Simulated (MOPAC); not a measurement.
## BSi₂NH₆ (charge +1): energy and gradient calculation

The run: energy and gradient calculation of BSi₂NH₆, charge +1, multiplicity 2. Method and program: PM3, unrestricted, in an applied electric field, COSMO solvent dmf (MOPAC 23.2.5).

The geometry is that of the parent species in another charge or spin state. The geometry comes from this level: GFN2-xTB.

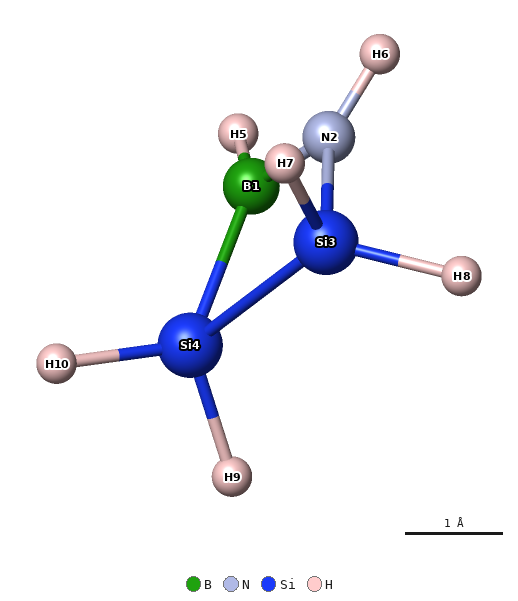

**Figure 1.** The structure as given in the input (ball-and-stick view, seen at a tilt; atoms are numbered from 1 in the order of the input). Bond lengths as drawn: B–H 1.17 Å, B–N 1.39 Å, B–Si 1.98 Å, H–N 1.01 Å, H–Si 1.47 to 1.48 Å, N–Si 1.79 Å and Si–Si 2.34 Å.

Key numbers

```json
{"quantity": "outcome", "value": "converged"}
{"quantity": "total energy", "value": "−17.974703 hartree"}
{"quantity": "dispersion energy", "value": "0.000000 hartree"}
{"quantity": "heat of formation", "value": "144.76 kcal/mol"}
{"quantity": "basis functions", "value": "22"}
{"quantity": "largest force", "value": "3.481 eV/Å"}
{"quantity": "⟨S²⟩", "value": "0.756"}
{"quantity": "hardware", "value": "1 thread of Arm Neoverse N1, 16 GiB of memory available, shared host"}
{"quantity": "peak memory", "value": "0.073 GiB"}
```

MOPAC's energies along a path are heats of formation.

Input (run.py)
```python
from ase.calculators.mopac import MOPAC
from ase import Atoms

atoms = Atoms(
    ['B', 'N', 'Si', 'Si', 'H', 'H', 'H', 'H', 'H', 'H'],
    positions=[
        [-1.043180, 0.834800, -0.350360],
        [0.318080, 0.986360, -0.610510],
        [1.240590, -0.386180, 0.062950],
        [-0.974780, -0.880490, 0.633890],
        [-1.846540, 1.615550, -0.698320],
        [0.730520, 1.761580, -1.110950],
        [2.258030, 0.191450, 0.954660],
        [2.001360, -0.964560, -1.055880],
        [-1.471420, -2.158940, 0.089290],
        [-1.212650, -0.999570, 2.085220],
    ],
)
mopac = MOPAC(label="job", method="PM3", task="1SCF GRADIENTS EPS=37.2 PRECISE SHIFT=1 FIELD=(0,0.5,0.05) BONDS ITRY=300 AUX(PRECISION=6) THREADS=1 UHF DOUBLET", charge=1)
atoms.calc = mopac
energy = atoms.get_potential_energy()
print("E =", round(energy, 6), "eV")
print("dipole (e A):", atoms.get_dipole_moment().round(4))
print("heat of formation (kcal/mol): %.4f" % (mopac.get_final_heat_of_formation() / 0.0433641153))
```

Run as:
```bash
export ASE_MOPAC_COMMAND="mopac PREFIX.mop > /dev/null 2>&1"
python run.py
```

Log
```
E = 6.277526 eV
dipole (e A): [ 0.5103 -0.7732  0.2415]
heat of formation (kcal/mol): 144.7631
```

The MOPAC run behind this (10 atoms in its input) needed 0.26 s on one thread of Arm Neoverse N1. The machine was shared with other jobs, which can slow a run.
